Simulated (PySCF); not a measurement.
## BSi3H9O5: geometry relaxation

The run: geometry relaxation of BSi3H9O5. Method and program: PBE0-D3(BJ)/def2-SVP geometry optimisation, gas phase (PySCF 2.14.0).

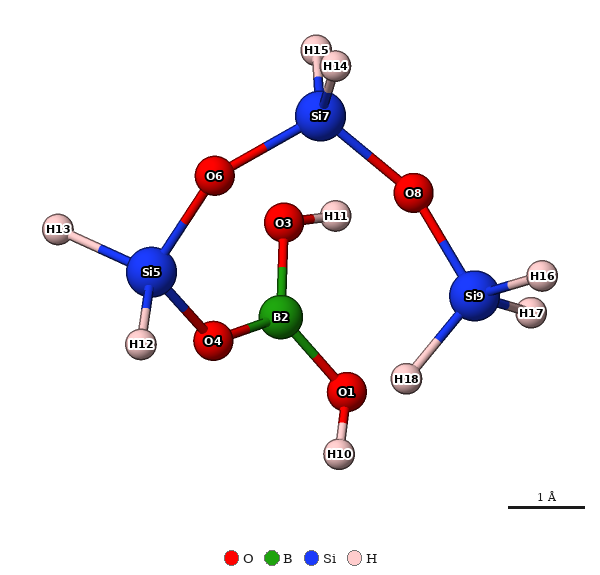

**Figure 1.** The input geometry (ball-and-stick view, seen at a tilt; atoms are numbered from 1 in the order of the input).

**The input**
```
{"job": {"xc": "PBE0", "basis": "def2-SVP", "d3": "d3bj", "grid": 2, "kind": "geom", "shake": 0.01}, "charge": 0, "multiplicity": 1}
O      1.418829    -1.458297     1.727684
B      0.493153    -0.418027     1.635515
O     -0.827153    -0.668934     1.880668
O      0.937786     0.836400     1.318171
Si     0.199470     2.147808     0.687050
O     -0.937659     1.784714    -0.394821
Si    -1.705325     0.526775    -1.063788
O     -0.709930    -0.723584    -1.308411
Si     0.695221    -1.369684    -1.705934
H      2.298434    -1.188616     1.538776
H     -1.003398    -1.591453     2.076207
H      1.317340     2.778514    -0.006980
H     -0.495334     2.933038     1.729104
H     -2.131519     1.065510    -2.352192
H     -2.758596     0.015052    -0.182711
H      0.657246    -1.520597    -3.173078
H      0.734238    -2.650547    -1.035462
H      1.798425    -0.492428    -1.343886
```

The first line tells a small driver script what to run in PySCF; the rest is the geometry in Å.

Launch command:
```bash
OMP_NUM_THREADS=1 python <driver script> task.json out
```

**Output**
```
step   0  E = -1273.84687128  max force = 0.042392
step   1  E = -1273.86091633  max force = 0.005835
step   2  E = -1273.86199259  max force = 0.002604
step   3  E = -1273.86196960  max force = 0.002280
step   4  E = -1273.86225400  max force = 0.002345
step   5  E = -1273.86238750  max force = 0.002636
step   6  E = -1273.86254093  max force = 0.002916
step   7  E = -1273.86270244  max force = 0.002828
step   8  E = -1273.86287054  max force = 0.002870
step   9  E = -1273.86308268  max force = 0.002544
step  10  E = -1273.86327857  max force = 0.002702
step  11  E = -1273.86346345  max force = 0.001316
step  12  E = -1273.86359787  max force = 0.000934
step  13  E = -1273.86364009  max force = 0.000982
step  14  E = -1273.86367770  max force = 0.000610
step  15  E = -1273.86368843  max force = 0.000282
optimisation converged
```

**Trajectory as extended XYZ (Å, eV, eV/Å), 6 of the 16 frames kept, from step=0 to step=15**
```
18
Properties=species:S:1:pos:R:3:forces:R:3 step=0 energy=-34663.13894
O     1.4188   -1.4583    1.7277   -2.1799   0.2834   0.1947
B     0.4931   -0.4180    1.6355    0.8875  -0.8772   0.4419
O    -0.8272   -0.6689    1.8807    0.3816   0.4297  -0.1552
O     0.9378    0.8364    1.3182    0.0240  -1.3061   0.4691
Si    0.1995    2.1478    0.6871    0.3139   1.0398   0.5541
O    -0.9377    1.7847   -0.3948   -0.2177   0.3355  -0.2343
Si   -1.7053    0.5268   -1.0638   -1.0050  -0.1190  -0.2847
O    -0.7099   -0.7236   -1.3084   -1.1106   0.3152   0.6021
Si    0.6952   -1.3697   -1.7059    0.8306  -0.6530  -1.0631
H     2.2984   -1.1886    1.5388    1.1637   0.5054  -0.2943
H    -1.0034   -1.5915    2.0762    0.0369  -0.1585  -0.0165
H     1.3173    2.7785   -0.0070    0.2650   0.6143  -0.1628
H    -0.4953    2.9330    1.7291    0.1860   0.2049   0.2093
H    -2.1315    1.0655   -2.3522   -0.4364  -0.0084  -0.5094
H    -2.7586    0.0150   -0.1827   -0.4364   0.0405   0.0896
H     0.6573   -1.5206   -3.1731    0.2791  -0.1937  -0.4001
H     0.7342   -2.6505   -1.0355    0.3617  -0.8216   0.3057
H     1.7984   -0.4924   -1.3439    0.6561   0.3688   0.2537
18
Properties=species:S:1:pos:R:3:forces:R:3 step=3 energy=-34663.54979
O     1.2946   -1.5050    1.6080    0.0276   0.0490   0.0167
B     0.4972   -0.3990    1.6194   -0.0872   0.0203   0.0970
O    -0.8213   -0.5174    1.9411   -0.0170   0.0136  -0.0047
O     0.9961    0.8291    1.2898    0.1173  -0.0284  -0.0550
Si    0.2181    2.1918    0.7314   -0.0429   0.0309  -0.0010
O    -0.9601    1.7658   -0.3441    0.0086  -0.0227  -0.0225
Si   -1.7505    0.4949   -1.0502   -0.0186   0.0255  -0.0234
O    -0.7060   -0.7595   -1.3007    0.0619  -0.0268   0.0609
Si    0.7531   -1.4261   -1.7153    0.0834  -0.0593  -0.0214
H     2.1904   -1.2820    1.3344   -0.0039  -0.0129   0.0046
H    -1.0757   -1.4325    2.0959   -0.0014   0.0008  -0.0015
H     1.2487    3.0035    0.0313   -0.0255  -0.0271   0.0230
H    -0.3847    2.9465    1.8610   -0.0159  -0.0216  -0.0039
H    -2.2655    0.9745   -2.3637    0.0353  -0.0133   0.0337
H    -2.8566    0.0127   -0.1866    0.0095   0.0078  -0.0085
H     0.8473   -1.5769   -3.1995   -0.0333   0.0313   0.0223
H     0.8835   -2.7696   -1.0769   -0.0356   0.0707  -0.0649
H     1.8729   -0.5449   -1.2493   -0.0623  -0.0377  -0.0515
18
Properties=species:S:1:pos:R:3:forces:R:3 step=6 energy=-34663.56534
O     1.2518   -1.4905    1.7285    0.0322   0.0130  -0.0295
B     0.4947   -0.3587    1.6784   -0.0053  -0.0154   0.0472
O    -0.8289   -0.4108    2.0000    0.0020   0.0074  -0.0184
O     1.0400    0.8314    1.2823    0.0223  -0.0448  -0.0218
Si    0.2193    2.1759    0.7337   -0.0392   0.0537   0.0206
O    -0.9477    1.7131   -0.3362    0.0307   0.0651  -0.0282
Si   -1.7313    0.4422   -1.0404   -0.0678  -0.0297  -0.0739
O    -0.6784   -0.7974   -1.3259    0.0360  -0.0237   0.1499
Si    0.7730   -1.4262   -1.8170   -0.0541   0.0290  -0.0580
H     2.1541   -1.3155    1.4416   -0.0052  -0.0084   0.0095
H    -1.1203   -1.3060    2.2001    0.0061   0.0072   0.0043
H     1.2190    3.0211    0.0344    0.0171  -0.0133  -0.0114
H    -0.3976    2.9137    1.8666   -0.0272  -0.0323   0.0017
H    -2.2725    0.9218   -2.3405    0.0178   0.0218  -0.0075
H    -2.8229   -0.0563   -0.1686    0.0135  -0.0170   0.0100
H     0.8044   -1.4995   -3.3075    0.0150   0.0019  -0.0119
H     0.9292   -2.7943   -1.2530   -0.0040  -0.0171   0.0096
H     1.8956   -0.5582   -1.3505    0.0100   0.0026   0.0076
18
Properties=species:S:1:pos:R:3:forces:R:3 step=9 energy=-34663.58008
O     1.3544   -1.4309    1.7145   -0.0406  -0.0184  -0.0119
B     0.5690   -0.3202    1.6396    0.0757   0.0403   0.0044
O    -0.7412   -0.3742    2.0122   -0.0021  -0.0210   0.0028
O     1.0748    0.8631    1.1721   -0.1182   0.0770   0.0379
Si    0.1414    2.1915    0.7565    0.1113  -0.1308   0.0594
O    -0.9563    1.7391   -0.3870   -0.0160   0.0505  -0.1215
Si   -1.7189    0.4513   -1.0857   -0.0290  -0.0242   0.0240
O    -0.6790   -0.8230   -1.2408    0.0335   0.0056   0.0591
Si    0.7337   -1.4912   -1.7910    0.0324  -0.0397  -0.0340
H     2.2455   -1.2486    1.4001    0.0042   0.0097  -0.0088
H    -1.0117   -1.2585    2.2773   -0.0042  -0.0100  -0.0051
H     1.0857    3.1791    0.1764   -0.0382   0.0125   0.0006
H    -0.5724    2.7274    1.9440    0.0259   0.0247   0.0073
H    -2.1676    0.8915   -2.4350    0.0052  -0.0126   0.0084
H    -2.8588    0.0026   -0.2478   -0.0048   0.0068  -0.0166
H     0.7288   -1.5461   -3.2847   -0.0154   0.0090   0.0140
H     0.8499   -2.8739   -1.2465   -0.0006   0.0303  -0.0168
H     1.9040   -0.6734   -1.3483   -0.0191  -0.0094  -0.0031
18
Properties=species:S:1:pos:R:3:forces:R:3 step=12 energy=-34663.59410
O     1.4074   -1.3657    1.6247    0.0014   0.0098  -0.0031
B     0.5780   -0.2835    1.6222   -0.0231  -0.0417  -0.0018
O    -0.7200   -0.4094    2.0194    0.0169   0.0068   0.0067
O     1.0287    0.9400    1.2084    0.0352   0.0218   0.0160
Si    0.0701    2.2379    0.7842   -0.0412   0.0359  -0.0340
O    -0.9144    1.7938   -0.4714    0.0253  -0.0364   0.0261
Si   -1.6551    0.4431   -1.0784   -0.0209   0.0254  -0.0228
O    -0.6085   -0.8379   -1.0804    0.0233  -0.0085   0.0480
Si    0.7250   -1.5584   -1.7566    0.0037   0.0196  -0.0331
H     2.2846   -1.1289    1.3060   -0.0094  -0.0044   0.0012
H    -0.9526   -1.3216    2.2177   -0.0045  -0.0006  -0.0044
H     0.9823    3.3081    0.3137    0.0131  -0.0107  -0.0058
H    -0.7466    2.6875    1.9416   -0.0058  -0.0025  -0.0015
H    -2.0445    0.7556   -2.4800   -0.0090   0.0043   0.0018
H    -2.8286    0.0715   -0.2499    0.0012  -0.0047  -0.0019
H     0.5484   -1.6542   -3.2371    0.0045   0.0014  -0.0031
H     0.8782   -2.9230   -1.1850   -0.0081  -0.0092   0.0032
H     1.9490   -0.7493   -1.4732   -0.0026  -0.0063   0.0083
18
Properties=species:S:1:pos:R:3:forces:R:3 step=15 energy=-34663.59656
O     1.3824   -1.3599    1.6460   -0.0032  -0.0034   0.0011
B     0.5658   -0.2687    1.6360    0.0145   0.0142  -0.0082
O    -0.7364   -0.3782    2.0230   -0.0086  -0.0026  -0.0006
O     1.0336    0.9518    1.2270   -0.0032  -0.0127   0.0074
Si    0.0855    2.2434    0.7576   -0.0001   0.0009  -0.0065
O    -0.9012    1.7659   -0.4826   -0.0053   0.0064   0.0101
Si   -1.6566    0.4095   -1.0545   -0.0025  -0.0038  -0.0143
O    -0.6003   -0.8652   -1.0564    0.0023  -0.0050   0.0094
Si    0.7351   -1.5533   -1.7637   -0.0113   0.0012   0.0015
H     2.2631   -1.1350    1.3291    0.0010   0.0001  -0.0003
H    -0.9865   -1.2891    2.2059    0.0008   0.0013   0.0028
H     1.0128    3.2847    0.2523    0.0004   0.0003  -0.0015
H    -0.7313    2.7396    1.8959    0.0025   0.0001   0.0005
H    -2.0781    0.7028   -2.4510    0.0048  -0.0011  -0.0019
H    -2.8127    0.0413   -0.2009    0.0017   0.0026   0.0020
H     0.5874   -1.5343   -3.2506    0.0028   0.0015  -0.0012
H     0.8538   -2.9597   -1.2923    0.0003  -0.0002   0.0006
H     1.9649   -0.7899   -1.3949    0.0031   0.0002  -0.0010
```

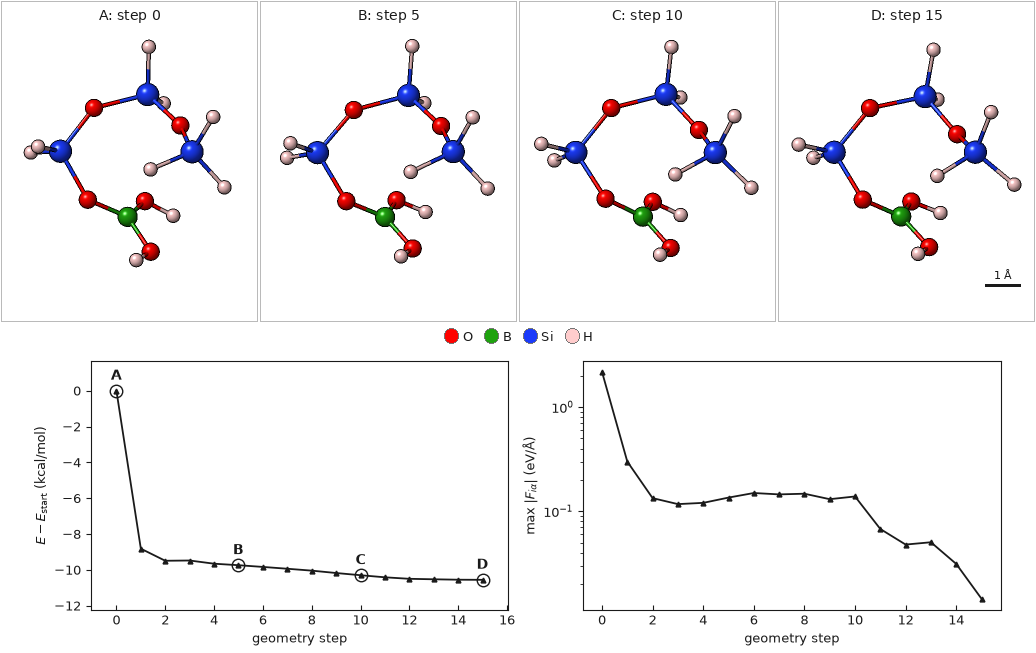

**Figure 2.** Frames of the relaxation (ball-and-stick view, seen at a tilt) above the curves, on which the letters mark them (steps are counted from 0).

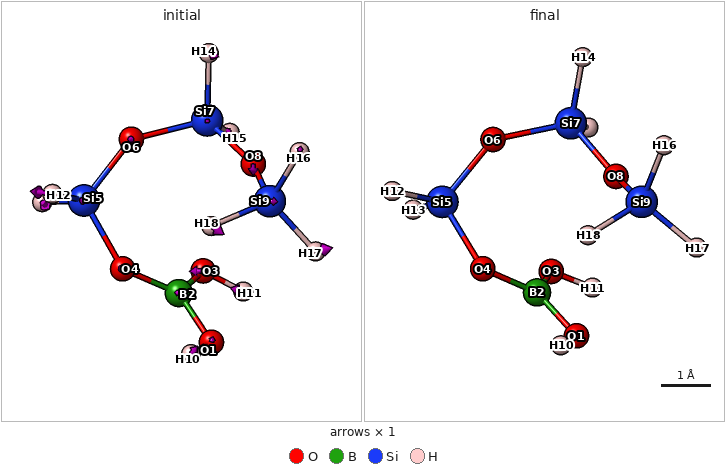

**Figure 3.** Before (left) and after (right) the relaxation, at one scale (ball-and-stick view, seen at a tilt). The pink arrows give the displacements, at true length. The atom that moves furthest after the best rigid fit is H12 (0.60 Å). Largest moves by element: H 0.60 Å, O 0.31 Å, Si 0.19 Å, B 0.11 Å. Distances before and after: O8–Si9 1.597 → 1.660 Å, Si5–O6 1.611 → 1.655 Å, Si9–H17 1.446 → 1.488 Å, Si7–O8 1.617 → 1.655 Å. Among the angles that change: B2–O4–Si5 132.8° → 125.4°, Si7–O8–Si9 153.2° → 146.4°, H12–Si5–H13 117.8° → 111.7°. After 15 geometry steps the energy has fallen by 10.6 kcal/mol. Largest force component: 2.2 eV/Å at the start, 0.015 eV/Å at the end. (Atoms are counted from 1 in the order of the input.)

**Key numbers**

```json
{"quantity": "outcome", "value": "converged"}
{"quantity": "total energy", "value": "−1273.863688 hartree"}
{"quantity": "dipole moment", "value": "1.10 D"}
{"quantity": "point group", "value": "C1"}
{"quantity": "hardware", "value": "1 CPU thread, shared host"}
{"quantity": "wall time", "value": "4.3 min"}
{"quantity": "peak memory", "value": "1.1 GiB"}
```

Hardware used: one thread of Intel Xeon 6975P-C. The machine was shared with other jobs.
